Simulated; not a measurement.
# Counting the atoms in a cell of ScAs

ScAs (space group P4/nmm, No. 129), with a = 5.002 Å and c = 3.187 Å. Cell and atoms were relaxed with PBE.

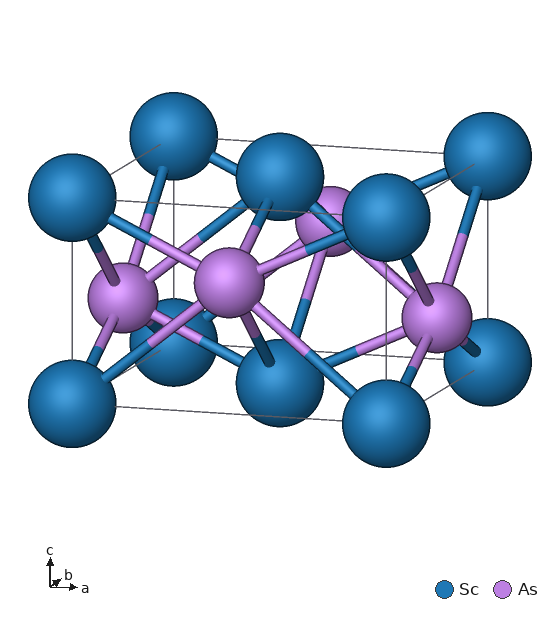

An atom on a face belongs half to this cell, one on an edge a quarter and one at a corner an eighth, since the neighbouring cells share it. That gives:

```
element        place  drawn  share of each  atoms
     Sc  at a corner      8            1/8      1
     Sc    on a face      2            1/2      1
     As    on a face      4            1/2      2
```

So the cell holds 2 Sc and 2 As, which is two formula units of ScAs.

Its volume is 79.75 Å³ and the atoms in it weigh 239.76 u, so the density is 239.76 × 1.6605 / 79.75 = 4.99 g/cm³.

This arrangement was built for the calculation; it isn't taken from a measured crystal.

Cost of the run (cell relaxation, PBE, ScAs, 4 atoms, k-mesh 12×10×10, cutoff 420 eV): 43 s of wall time on 4 threads of Arm Neoverse V2, shared host.
